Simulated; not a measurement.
# Quasiparticle gap of MgI2/MgI2 (1T bilayer), part 2 of 2

How far does one-shot GW move the PBE gap of MgI2/MgI2 (1T bilayer)?

PBE, then G0W0 on it, plane waves, PAW. Known limits of the many-body steps: not at the basis limit; coarse mesh for a sheet; no spin-orbit coupling.

So far. Step 3 (The PBE band structure): The gap is indirect, with the least direct gap 0.43 eV higher.

## Step 4: G0W0 on the 3×3×1 mesh

G0W0 replaces the xc potential by the self-energy, built once from these orbitals. Only a window of levels is corrected, while the sums run over the empty bands that the input names.

This step: G0W0 on PBE, plane waves, PAW.

The input, input.yaml:

```yaml
crystal:
  lattice:
    - [4.1273425794, 0.0, 0.0]
    - [-2.0636712897, 3.5743835239, 0.0]
    - [0.0, 0.0, 44.9]
  atoms:
    - { symbol: Mg, position: [0.0, 0.0, 0.4164287295] }
    - { symbol: I, position: [0.3333333333, 0.6666666667, 0.4538628034] }
    - { symbol: I, position: [0.6666666667, 0.3333333333, 0.3789632776] }
    - { symbol: Mg, position: [0.0, 0.0, 0.5835712705] }
    - { symbol: I, position: [0.6666666667, 0.3333333333, 0.6210367224] }
    - { symbol: I, position: [0.3333333333, 0.6666666667, 0.5461371966] }
  periodic: [true, true, false]
kpoints:
  mp_grid: { grid: [3, 3, 1] }
hamiltonian:
  xc: pbe
scf:
  occupations: { method: fixed }
  convergence: { dr2_threshold: 1.0e-10 }
gw:
  n_empty_bands: 976
  ecut_chi: 75.0
  qp_bands: [v2, c2]
  qp_kpoints: band_edges
  screening: { model: contour_deformation }
```

Launch:

```sh
> dft run input.yaml --threads 4 --pin off --max-ram 17510MiB --backend cpu --events-out ev --progress --plain --runs-dir out
```

Numbers of over 12 decimals in the logs are rounded to 6 here.

Output:

```text
[...]
Crystal: 6 atoms, lattice volume = 662.396 Å³
Basis set: ecut = 420 eV, 12787 PW (Γ)
Bands: 53, of which v1, the nominal top of the filled ones, is band 44 counted from 1 (43 counted from 0)
Symmetry: 12 space group operations
[...]
k-points: 3 of 9 (time reversal used)
[...]
SCF iter   1: F=—  HF=-33905.295247 eV  |F-HF|=—  |Δ(HF+E_count)|=         —  Δρ=5.16e-4  dr2=3.76e-3  ethr=1.77e-3  ⟨swp⟩=8.3  Hψ=744  notcnv=0  defer=21
[...]
SCF iter  10: F=-33905.293042 eV  HF=-33905.293042 eV  |F-HF|=4.37e-11  |Δ(HF+E_count)|=  7.20e-10  Δρ=4.39e-8  dr2=1.12e-11  ethr=1.00e-12  ⟨swp⟩=37.3  Hψ=1202  notcnv=0
SCF 1 converged in 10 iterations: F = -33905.293042 eV  dr2 = 1.12e-11
[...]
G₀W₀ screening: q 1/3
[... further progress lines ...]
[...]
SCF converged after 10 iterations
Free energy (F): -33905.293042 eV
[...]
Internal energy: -33905.293042 eV  (E = F + TS)
E sigma→0 (E₀):  -33905.293042 eV
Fermi energy:    -6.294357 eV
[...]
--- Band table (eV) ---
  k-point 0: bands = [... 40 lower, -6.3279, -6.3279, -6.2944, -6.2944, -2.3567, -1.9685 (-1.9685°), -1.4101 (-1.4101°), -1.3215 (-1.3215°), ... 5 higher]
  k-point 1: bands = [... 40 lower, -7.1270, -6.7380, -6.6845, -6.6416, -2.3107, -2.1706, -1.0051, -0.6616 (-0.6616°), ... 5 higher]
  k-point 2: bands = [... 40 lower, -7.4083, -7.1643, -7.1125, -6.8762, -2.0515, -1.7869, -0.2922, -0.1381, ... 5 higher]
  ° read free of the cell's end (the report's vacuum.weakly_bound_levels)
--- G₀W₀: contour deformation, 6 samples at zero and on the imaginary axis and 1 off it, 9 q-points, 976 empty bands' worth ---
  eigenvalues of the whole cell's RPA ε∞ on this k-mesh (on a slab, of 1 + 4πα/V) = 1.2233, 2.2766, 2.2766; static W/v taken at q = 0 is 0.516623
  bands read: the sum over 1020 bands ends inside a degenerate multiplet in 1 slot, whose members it reads at an even weight; the widest, k=0: bands 1020 to 1021 (counted from 1) at 1/2 each
  gw.qp_kpoints: band_edges: 3 of 3 stored k-points solved, in 1 pass; an edge of the gap read off the rows below is read off those points alone
    ik  band        ε_KS         Σx   Σc(E_QP)       V_xc       Z   E_QP_lin       E_QP  E_QP is
     0    43     -6.2944   -17.9488     1.7507   -15.0760  0.7867    -7.4364    -7.4164  root
     0    44     -6.2944   -17.9488     1.7507   -15.0760  0.7867    -7.4364    -7.4164  root
     0    45     -2.3567    -6.5158    -3.3412   -10.5067  0.8197    -1.7016    -1.7070  root
     0    46     -1.9685    -6.7251    -3.4404   -10.9442  0.8147    -1.1813    -1.1898  root
     1    43     -6.6845   -17.5542     1.8165   -14.5790  0.7837    -7.8658    -7.8431  root
     1    44     -6.6416   -17.6037     1.8030   -14.6555  0.7843    -7.8086    -7.7867  root
     1    45     -2.3107    -6.2779    -3.4316   -10.4130  0.8074    -1.6005    -1.6071  root
     1    46     -2.1706    -6.3845    -3.5017   -10.6313  0.8051    -1.4178    -1.4255  root
     2    43     -7.1125   -17.0109     1.8322   -13.9895  0.7817    -8.3267    -8.3016  root
     2    44     -6.8762   -17.1687     1.7578   -14.3125  0.7851    -7.9941    -7.9745  root
     2    45     -2.0515    -6.6012    -3.3508   -10.6491  0.8072    -1.3478    -1.3543  root
     2    46     -1.7869    -7.1485    -3.4558   -11.3956  0.8025    -0.9866    -0.9955  root
```

Wall time 12 min (4 threads of Arm Neoverse V1, shared host); peak memory 13 GiB.

Numbers from this step:

| Item | Value |
| --- | --- |
| bands summed | 1020 |
| plane waves in the screening matrix | 933 |
| q-points in the mesh | 9 |
| G0W0 gap on the mesh | 5.709 eV |
| k of the valence top | 0, 0, 0 |
| k of the conduction bottom | 0, 0, 0 |
| starting gap on the mesh | 3.938 eV |
| Z at the valence top | 0.7867 |
| Z at the conduction bottom | 0.8197 |
| least direct G0W0 gap on the computed points | 5.709 eV |

The gap on the mesh goes from 3.94 eV to 5.71 eV, a correction of +1.77 eV. Between the two edge states, bare exchange in place of the xc potential would open the gap by 6.86 eV, and correlation takes back 5.09 eV. The start differs from the 3.52 eV found before because this mesh misses an edge.

Limits: finite bands, cutoff and mesh; coarse mesh for a sheet; no spin-orbit coupling. v1 is the top filled band, c1 the lowest empty one. The levels before and after the correction (eV, zero at the valence-band top of each column):

```tsv
	conduction bottom	valence top
Kohn-Sham	3.94	0.00
G0W0	5.71	0.00
```

```tsv
	level	occupation	energy (eV)
Kohn-Sham	Γ v2-v1	2	0.000
Kohn-Sham	Γ c1	0	3.938
Kohn-Sham	Γ c2	0	4.326
G0W0	Γ v2-v1	2	0.000
G0W0	Γ c1	0	5.709
G0W0	Γ c2	0	6.227
```

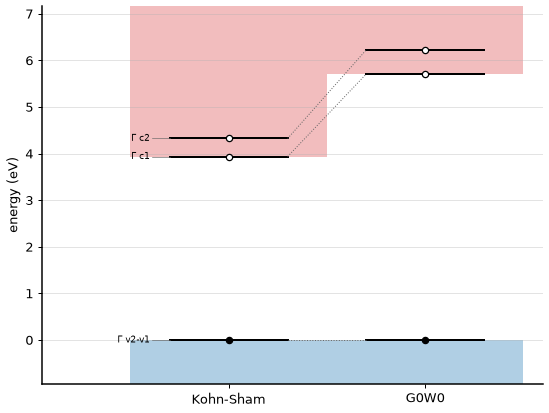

Levels before and after the correction. Shaded: valence and conduction bands. Filled marks are occupied levels, open marks empty ones.

The parts of the quasiparticle energy at the two band edges (eV; QP = start + Σx + Σc − Vxc):

```tsv
run	edge	start	Σx	Σc	Vxc	Z	QP
G0W0	valence top	-6.29	-17.95	1.75	-15.08	0.79	-7.42
G0W0	conduction bottom	-2.36	-6.52	-3.34	-10.51	0.82	-1.71
```

## Step 5: What spin-orbit coupling does to the gap

Spin-orbit coupling can split or shift the edges; a non-collinear run measures by how much.

This step: DFT, PBE with spin-orbit coupling, plane waves, PAW.

input.yaml, the sections that differ from step 4:

```yaml
kpoints:
  mp_grid: { grid: [6, 6, 1] }
  band_path:
    path: [[0.0, 0.0, 0.0], [0.5, 0.0, 0.0], [0.3333333333, 0.3333333333, 0.0]]
    npoints: 1
scf:
  occupations: { method: fixed }
  n_extra_bands: 12
magnetization:
  noncollinear: true
  spin_orbit: true
output:
  eigenvalues: true
  forces: true
  stress: true
# crystal, hamiltonian: as in step 4
# gw: removed
```

Output:

```text
[...]
non-collinear run that drives no moment, with spin-orbit: no starting moment large enough to seed its density (crystal.atoms[].spin), no starting occupations that ask for one, no magnetisation constraint and no magnetic field, so the semilocal B_xc is pinned to zero
Crystal: 6 atoms, lattice volume = 662.396 Å³
Basis set: ecut = 420 eV, 12787 PW (Γ), exchange–correlation on 60×60×640 points (8 copies of the dense FFT grid, shifted against one another)
Bands: 100, of which v1, the nominal top of the filled ones, is band 88 counted from 1 (87 counted from 0)
Symmetry: 12 space group operations + 12 with time reversal
[...]
k-points: 7 of 36 (time reversal used)
Projection manifold: j_resolved (fully-relativistic pseudo-atomic orbitals)
[...]
SCF iter   1: F=—  HF=-33918.070361 eV  |F-HF|=—  |Δ(HF+E_count)|=         —  Δρ=9.27e-3  dr2=1.07e0  dr2_m=0.00e0 (ungated)  ethr=1.24e-3  |M|=0.00e0 ∫|m|=0.00e0 μB  |m|>n=0.0e0 m-floor=0.0e0 τ_xc=0.0e0  β_m=0.30  ⟨swp⟩=2.0  Hψ=3908  notcnv=0  defer=56
[...]
spin=Noncollinear: Resta preconditioning applied to the charge; magnetization (m_x, m_y, m_z) channels mix plain (no charge-response kernel on spin).
SCF iter   2: F=—  HF=-33917.867429 eV  |F-HF|=—  |Δ(HF+E_count)|=   2.03e-1  Δρ=6.29e-3  dr2=4.15e-1  dr2_m=0.00e0 (ungated)  ethr=1.21e-3  |M|=0.00e0 ∫|m|=0.00e0 μB  |m|>n=0.0e0 m-floor=0.0e0 τ_xc=0.0e0  β_m=0.55  ⟨swp⟩=3.1  Hψ=696  notcnv=0  defer=56
[...]
site 1: m = (+0.0000, +0.0000, +0.0000) μB, |m| = 0.0000 μB  (R = 1.20 Å)
  site 2: m = (+0.0000, +0.0000, +0.0000) μB, |m| = 0.0000 μB  (R = 1.20 Å)
  site 3: m = (+0.0000, +0.0000, +0.0000) μB, |m| = 0.0000 μB  (R = 1.20 Å)
  site 4: m = (+0.0000, +0.0000, +0.0000) μB, |m| = 0.0000 μB  (R = 1.20 Å)
  site 5: m = (+0.0000, +0.0000, +0.0000) μB, |m| = 0.0000 μB  (R = 1.20 Å)
Free energy (F): -33917.802820 eV
[...]
Internal energy: -33917.802820 eV  (E = F + TS)
E sigma→0 (E₀):  -33917.802820 eV
Fermi energy:    -5.960502 eV
[...]
--- Forces (eV/Å), atoms counted from 1 ---
  atom   1  Mg     0.00000000     0.00000000    -0.01786783
  atom   2  I     -0.00000000     0.00000000     0.02570235
  atom   3  I      0.00000000    -0.00000000    -0.10444887
  atom   4  Mg    -0.00000000     0.00000000     0.01786783
  atom   5  I      0.00000000    -0.00000000     0.10444887
  atom   6  I     -0.00000000     0.00000000    -0.02570235
  max |Σ_I F_I| component: 1.39e-17 eV/Å
--- 2D stress c σ (N/m, compression-positive) ---
        1.917321       0.000000       0.000000
       -0.000000       1.917321       0.000000
        0.000000       0.000000       0.000000
  P = ½ c Tr σ = 1.9173 N/m
--- Band table (eV; the first three rows and the last of 7) ---
  k-point 0: bands = [... 84 lower, -5.9962, -5.9962, -5.9605, -5.9605, -2.3631, -2.3631, -1.9749 (-1.9749°), -1.9749 (-1.9749°), ... 8 higher]
  k-point 1: bands = [... 84 lower, -6.2785, -6.2785, -6.2302, -6.2302, -1.6641 (-1.6640°), -1.6641 (-1.6640°), -1.4498 (-1.4498°), -1.4498 (-1.4498°), ... 8 higher]
  k-point 2: bands = [... 84 lower, -6.5247, -6.5247, -6.4194, -6.4194, -2.3129, -2.3129, -2.1738, -2.1738, ... 8 higher]
  k-point 6: bands = [... 84 lower, -7.0688, -7.0108, -6.9249, -6.7967, -2.0668, -2.0521, -1.8054, -1.7910, ... 8 higher]
  ° read free of the cell's end (the report's vacuum.weakly_bound_levels)
[key lines of the parts left out:]
SCF converged after 9 iterations
Magnetization: |M| = 0.0000 μB,  M = (+0.0000, +0.0000, +0.0000) μB
```

The job ended after 87 s (4 threads; peak memory 4.2 GiB; 5.7 min of CPU time).

Numbers from this step:

```yaml
gap: 3.168 eV
valence_top_at: Γ
conduction_bottom_at: M
least_direct_gap: 3.597 eV
cell_height: 44.90 Å
thickness_between_outer_atoms: 10.87 Å
ionisation_potential_top_face: 5.960 eV
electron_affinity_top_face: 2.792 eV
```

The gap stands −0.36 eV against PBE.

With spin-orbit coupling the PBE gap goes from 3.524 eV to 3.168 eV, a change of −0.356 eV, read at the same corners and edge points and on the mesh. Added to the G0W0 gap, 5.709 eV, it gives 5.354 eV.

## Step 6: Summary of results

| Quantity | Value |
| --- | --- |
| PBE gap | 3.52 eV, indirect |
| G0W0 gap on the mesh | 5.71 eV, from k = Γ to k = Γ |
| with the spin-orbit change | 5.35 eV |
| GW settings | 3×3×1 mesh, 976 empty bands, screening to 75 eV |
| known limits | not at the basis limit; coarse mesh for a sheet |

**Reading.** The starting gap on the GW mesh lies 0.41 eV above that of the first step, which used other files or more points, so the gap over the zone is lower by roughly that much. G0W0 changes the gap by +1.77 eV, from 3.94 eV to 5.71 eV on the mesh: the valence edge shifts by −1.12 eV and the conduction edge by +0.65 eV on the run's own scale; in a sheet such absolute shifts are far from their band limit. Z is 0.79 and 0.82 at the edges, as usual for well-defined quasiparticles. The GW step took 12 min, about 33 times the 22 s of the PBE step. The run is at finite bands, cutoff and mesh; with a second rung (438 bands and 41 eV gave 5.51 eV, 1020 bands and 75 eV 5.71 eV), a line in one over the bands estimates the limit at 5.86 eV on this mesh. The mesh in the plane is coarse for a sheet; gap and any exciton binding can still move on denser ones.

[Paths, hosts, dates, memory and timing lines, banners, echoed tables and standing remarks are left out of the program output.]

[Logs are printed without paths, hosts, clocks, repeated set-up lines and the standing remarks that a program may print on its own settings, such as how far it seeks lower states.]

[Runs of the session that timed out or met a known fault of the program may be left out.]

[Cells called generated may have been cut or substituted from an entry of the Crystallography Open Database or the Materials Project.]

[Hosts, paths, dates, database ids (printed as entryN), source tags and the programs' standing remarks are cut or masked in the printed files.]
